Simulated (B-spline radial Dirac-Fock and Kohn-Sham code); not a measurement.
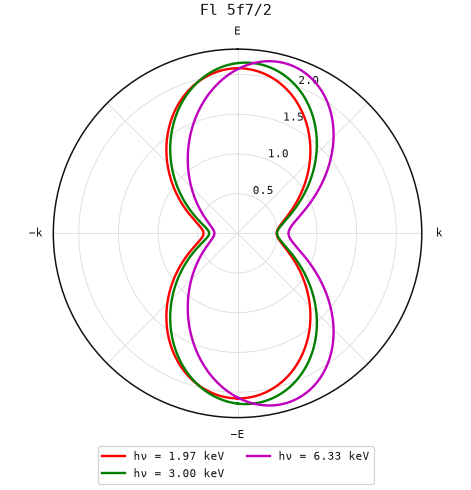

Angular distribution of photoelectrons from O7 (5f7/2) in the plane of the polarisation E (up) and the photon direction k (right), relative to an isotropic one. The figure is for atomic Fl. The calculation used a Dirac–Hartree–Slater potential; 1 + βP₂(cos θ) + (δ + γ cos²θ) sin θ cos φ with E1 and E1–E2 terms (a radial B-spline solver). Open shells are averaged over j.

What can be read from it?

At 1.97 keV, β = 1.079, γ = −0.013 and δ = 0.032. At 3.00 keV, β = 1.144, γ = 0.191 and δ = 0.070. At 6.33 keV, β = 1.067, γ = 0.903 and δ = 0.175. At 6.33 keV the emission 45° forward of E is 2.1 times that 45° backward, and the lobe peaks 16° from E towards k.
